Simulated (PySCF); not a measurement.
C$_{5}$H$_{11}$BN$_{2}$

Input

```
{"job": {"kind": "nmr", "xc": "PBE0", "basis": "pcSseg-1"}, "charge": 0, "multiplicity": 1}
C     -0.597751     2.312056    -0.501955
N      0.233004     1.575127    -0.828888
B      0.794727     0.139256    -0.657960
C      1.908857     0.281064     0.488178
C      2.185874    -0.645665     1.389454
N     -0.438080    -0.611892    -0.273654
C     -1.152106    -0.178514     0.878803
C     -1.314453    -1.072434    -1.321109
H     -1.302363     3.062175    -0.278319
H      1.240980    -0.189015    -1.706422
H      2.510618     1.185736     0.487772
H      2.977228    -0.538746     2.118290
H      1.631474    -1.569696     1.430337
H     -1.933766    -0.891026     1.146335
H     -0.467065    -0.058167     1.715627
H     -1.645773     0.813400     0.702820
H     -1.967540    -0.271839    -1.705225
H     -0.719157    -1.456528    -2.145311
H     -1.954510    -1.876041    -0.946234
```

Launched as:

```sh
OMP_NUM_THREADS=1 python probes_run.py task.json out
```

Geometry: GFN2-xTB.

Theory: PBE0/pcSseg-1, SCF density, gas phase, non-relativistic (PySCF).

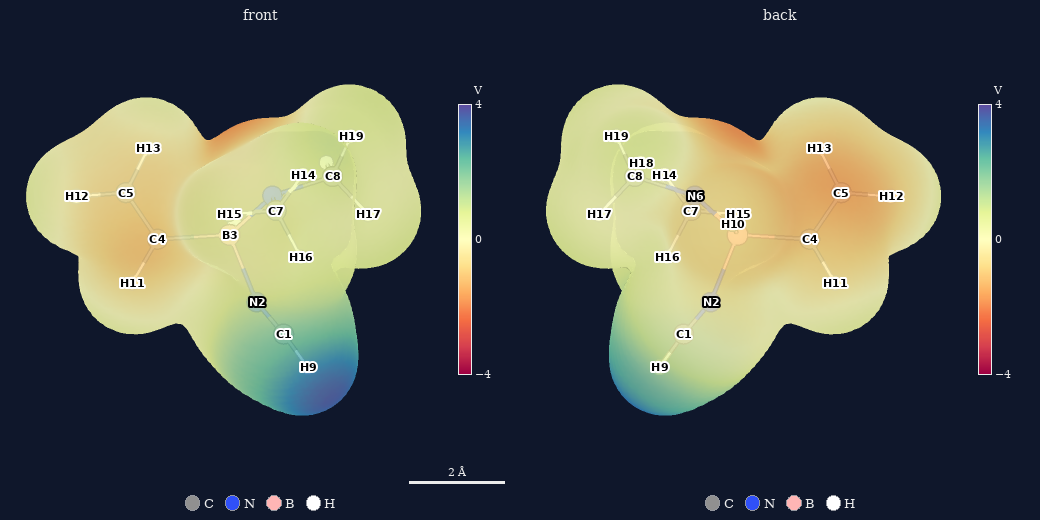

Figure 1. The electrostatic potential painted on the density surface at 0.004 e/bohr³, seen from the front and from behind; the colour scale runs from red (negative) to blue (positive).

Where is the surface potential most negative and most positive?

The most negative region (about −1.7 V) lies over N6, the most positive (about +3.7 V) over H9. N6 is a likely acceptor of a hydrogen bond.

How polar is the molecule by this calculation?

Its dipole moment is 5.03 D.

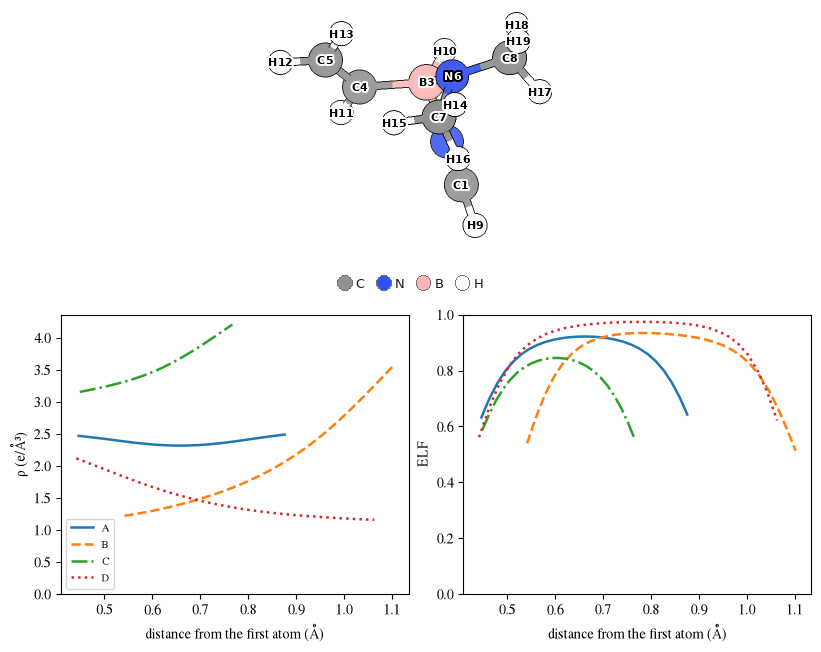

Figure 2. Electron density and electron localisation function along straight lines between neighbouring atoms. The curves leave out the atomic cores. The structure is drawn too.

Which curve belongs to which contact (B–N, C–B, C–C and C–N)? The first atom named is at distance zero.

Curve A: C–C (1.32 Å): ρ is about 2.3 e/Å³ halfway; the ELF peaks at about 0.90 between the atoms: a multiple bond. Curve B: B–N (1.49 Å): ρ at the midpoint is about 1.6 e/Å³; the ELF peaks at about 0.95 between the atoms: a polar covalent bond. Curve C: C–N (1.16 Å): the density is about 3.4 e/Å³ at the midpoint; the ELF peaks at about 0.85 between the atoms; a short, multiple covalent bond. Curve D: C–B (1.60 Å): the density is about 1.3 e/Å³ at the midpoint; the ELF peaks at about 1 between the atoms (a shared electron pair).

The PBE0/pcSseg-1 NMR shielding run behind this (19 atoms in its input) took 47 s of wall time on one thread of Arm Neoverse V1, with a peak memory of 0.9 GiB. The host was shared, so the time is rough.
